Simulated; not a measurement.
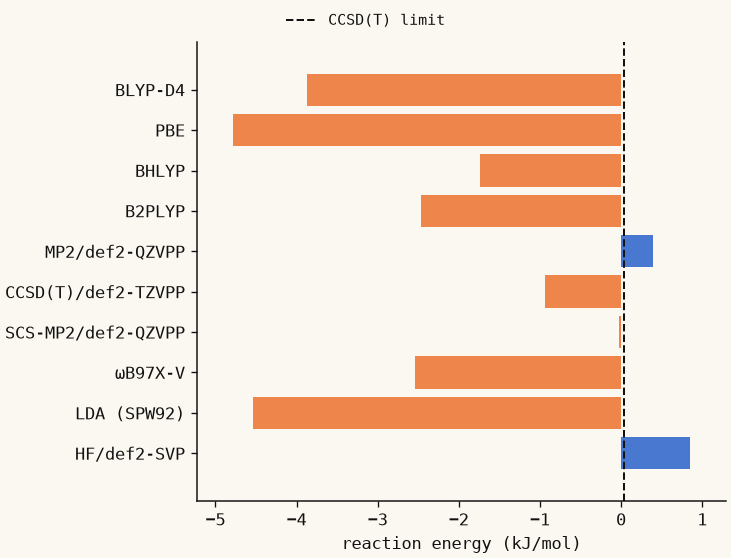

Electronic reaction energy of SnHBr₃ ([Br][SnH]([Br])[Br]) + SnH₄O₄ ([OH][Sn]([OH])([OH])[OH]) → SnH₂OBr₂ ([OH][SnH]([Br])[Br]) + SnH₃O₃Br ([OH][Sn]([OH])([OH])[Br]) (SMILES in brackets) at several levels (functionals in def2-TZVPP unless a basis is named), isolated molecules at PBE0-D4 triple-zeta geometries, minima by their frequencies, no zero-point or thermal terms. The line is frozen-core CCSD(T) at the basis limit (MP2 extrapolated from triple and quadruple zeta, plus CCSD(T) less MP2 in a smaller set). B2PLYP holds a correlation term that converges slowly with the basis, so part of the distance to the limit is basis error. No dispersion term is added to PBE, BHLYP and B2PLYP. The distance of MP2/def2-QZVPP, CCSD(T)/def2-TZVPP, SCS-MP2/def2-QZVPP and HF/def2-SVP to the limit includes basis error. Core potentials past Kr.

**What do zero-point energy and temperature add?**

Zero-point change −0.7 kJ/mol; at 298.15 K and 1 bar the CCSD(T) limit plus thermal terms gives an enthalpy of reaction of −0.1 and a free energy of −6.8 kJ/mol (harmonic PBE0-D4 modes, ideal gas).

**Give the values.**

```
             level  kJ/mol  less CCSD(T) limit
           BLYP-D4    −3.9                −3.9
               PBE    −4.8                −4.8
             BHLYP    −1.7                −1.8
            B2PLYP    −2.5                −2.5
    MP2/def2-QZVPP     0.4                 0.4
CCSD(T)/def2-TZVPP    −0.9                −1.0
SCS-MP2/def2-QZVPP     0.0                −0.1
           ωB97X-V    −2.5                −2.6
       LDA (SPW92)    −4.5                −4.6
       HF/def2-SVP     0.8                 0.8
     CCSD(T) limit     0.0                 0.0
```

Caveats: no scalar relativity up to krypton; outer-core shells are correlated without core-valence functions, which makes the correlated values less sure; spin-orbit coupling is left out, and with Sn it can shift these values.
